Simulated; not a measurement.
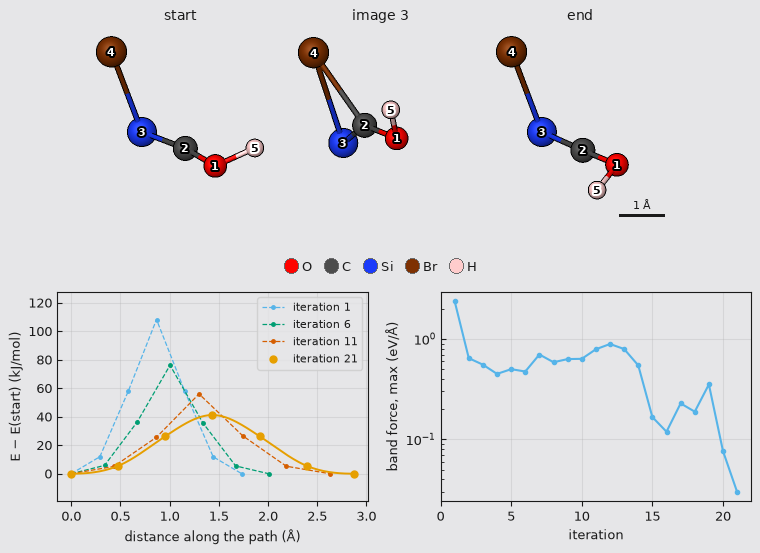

NEB run on CHBrOSi. Images are numbered from 0 (start) to 6 (end). The plot follows the band through its iterations. The picture is a ball-and-stick view, seen from a free direction.

All numbers below come from RKS PBE0-D4/def2-SVP.

Input
```yaml
crystal:
  periodic: [false, false, false]
  atoms:
    - { symbol: O, position_ang: [0.888756, 0.737489, 0.833676] }
    - { symbol: C, position_ang: [0.439641, 0.024568, -0.110751] }
    - { symbol: Si, position_ang: [-0.01205, -1.023807, -1.420946] }
    - { symbol: Br, position_ang: [-1.896156, -1.402327, -0.077315] }
    - { symbol: H, position_ang: [0.579809, 1.664077, 0.775326] }
basis:
  gaussian: { orbitals: def2-SVP }
hamiltonian:
  xc: pbe0
  dispersion: d4
neb:
  order_check: false
  images: 5
  f_tol: 0.05
  max_iterations: 60
  initial_path: idpp
  final_atoms:
    - { symbol: O, position_ang: [0.51345387, 1.27572167, 0.37281132] }
    - { symbol: C, position_ang: [0.32137335, 0.19400229, -0.25544034] }
    - { symbol: Si, position_ang: [0.11541053, -1.20612683, -1.26367895] }
    - { symbol: Br, position_ang: [-1.90440217, -1.39178346, -0.08748083] }
    - { symbol: H, position_ang: [0.95416442, 1.12818633, 1.23377881] }
```

Run as
```bash
dft run input.yaml --threads 1 --pin off --max-ram 2048MiB --backend cpu --events-out ev --progress --plain --runs-dir out
```

How did the profile develop, and is the result final?

The result is final at these settings. The band converged in 21 iterations. The largest component of the band force went from 2.4 to 0.03 eV/Å. The climbing image converged on the top of the path. Its vibrational analysis gives one imaginary mode (443i cm⁻¹), as a transition state must have. The first iteration put the highest image at 108.3 kJ/mol. The barrier is about 41.2 kJ/mol in both directions, with image 3 at the top; the ends have the same energy.

The run took roughly 5 core-minutes on a shared host.
